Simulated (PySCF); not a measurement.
# SiH2S: a changed input and its effect

System: SiH2S.
Method of run 1: RKS PBE0-D4/def2-TZVPP, density fitting (PySCF 2.14.0).

The geometry comes from this level: PBE0-D4/def2-TZVP. Text and figures count atoms from 1; the logs count them from 0 in places.

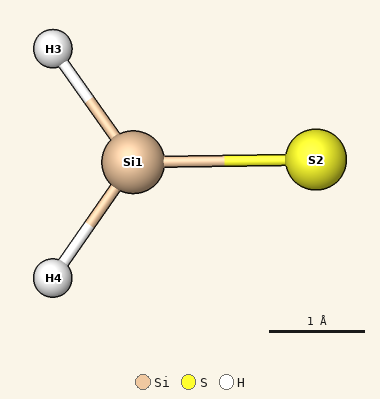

**Figure 1.** The structure as given in the input (ball-and-stick view, seen on its broad side; atoms are numbered from 1 in the order of the input). Bond lengths as drawn: H–Si 1.49 Å and S–Si 1.94 Å.

**The input, run 1**
```python
import json, numpy as np
from pyscf import gto, scf, dft, mp, cc
EV, BOHR = 27.211386245988, 0.529177210903
mol = gto.M(atom="""
Si 0.654605 0.217537 0.675015
S 1.961321 -1.191665 0.425034
H -0.517372 0.141238 1.584105
H 0.676655 1.533039 -0.013958
""", basis="def2-tzvpp", charge=0, spin=0, max_memory=7225, verbose=0)
def mean_field(mol, dm=None):
    mf = dft.RKS(mol, xc="pbe0").density_fit()
    mf.conv_tol = 1e-9; mf.grids.level = 4
    mf.kernel(dm0=dm)
    if not mf.converged: mf = mf.newton().run(mf.mo_coeff, mf.mo_occ)
    assert mf.converged
    return mf
def d4(mol):
    from pyscf.dispersion.dftd4 import DFTD4Dispersion
    real = gto.M(atom=[(mol.atom_pure_symbol(i), mol.atom_coord(i)) for i in range(4)], unit='B', charge=mol.charge, spin=None, basis='def2-svp', verbose=0)
    r = DFTD4Dispersion(real, xc="pbe0", atm=True).get_dispersion(grad=True); return r["energy"], r["gradient"]
def energy_and_gradient(mol, dm=None):
    mf = mean_field(mol, dm); e, g = d4(mol)
    return mf, (mf.e_tot + e) * EV, (mf.nuc_grad_method().kernel()[:4] + g) * EV / BOHR
out = {}
mf = mean_field(mol); e = d4(mol)[0]
out.update(energy=(mf.e_tot + e) * EV, converged=True, dispersion=e * EV)
out['s2'] = mf.spin_square()[0]; out['nelec'] = mol.nelec
print(f"Total energy {out['energy']:.6f} eV, <S^2> {out['s2']:.4f}")
json.dump(out, open("out.json", "w"), default=float)
```

Command:
```bash
OMP_NUM_THREADS=4 python run.py
```

Hardware: 4 threads of Oxide Virtual Turin-like, 27 GiB of memory available, shared host.

**Output (run 1)**
```
Total energy -18738.919545 eV, <S^2> 0.0000
```

The input of run 2 differs as follows (lines with − go, lines with + come):
```diff
-    mf = dft.RKS(mol, xc="pbe0").density_fit()
+    mf = dft.RKS(mol, xc="pbe").density_fit()
-    r = DFTD4Dispersion(real, xc="pbe0", atm=True).get_dispersion(grad=True); return r["energy"], r["gradient"]
+    r = DFTD4Dispersion(real, xc="pbe", atm=True).get_dispersion(grad=True); return r["energy"], r["gradient"]
```

What does this change do to the results?

The total energies belong to different models, so their difference says nothing on which is more stable or more accurate. The functional changes from PBE0 to PBE.

**Output (run 2)**
```
Total energy -18737.342718 eV, <S^2> 0.0000
```

**The two runs side by side**

| quantity | run 1 | run 2 |
| --- | --- | --- |
| outcome | converged | converged |
| total energy (hartree) | −688.642592 | −688.584644 |
| basis functions | 112 | 112 |
| wall time (shared host) | 2.2 s | 2.8 s |
